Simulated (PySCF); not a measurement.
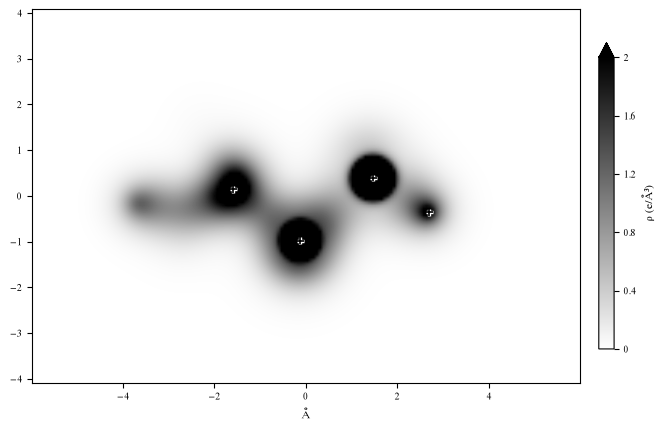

The total electron density on a plane through atoms (crosses mark nuclei in the plane).

Computed with PySCF, PBE0/pcSseg-1, SCF density, gas phase, non-relativistic.

Candidates:
A. C3H8SSi (SMILES [SiH3]SC1CC1)
B. C6H7F2N (SMILES Cn1ccc(C(F)F)c1)
C. C9H10O (SMILES c1ccc(C2COC2)cc1)

**Which system is this?**

Candidate A: C3H8SSi on the plane of atoms Si1, S2 and C3, which holds Si, S, C and H. C–S (1.84 Å): ρ is about 1.2 e/Å³ halfway. Si–S (2.11 Å): ρ at the midpoint is about 0.89 e/Å³.

Run times: 3 timed runs behind this (PBE0/pcSseg-1 NMR shielding; inputs of 13 to 20 atoms) needed 16 to 80 s of wall time each, on one thread of Arm Neoverse N1 or Arm Neoverse V1. The hosts were shared with other jobs.
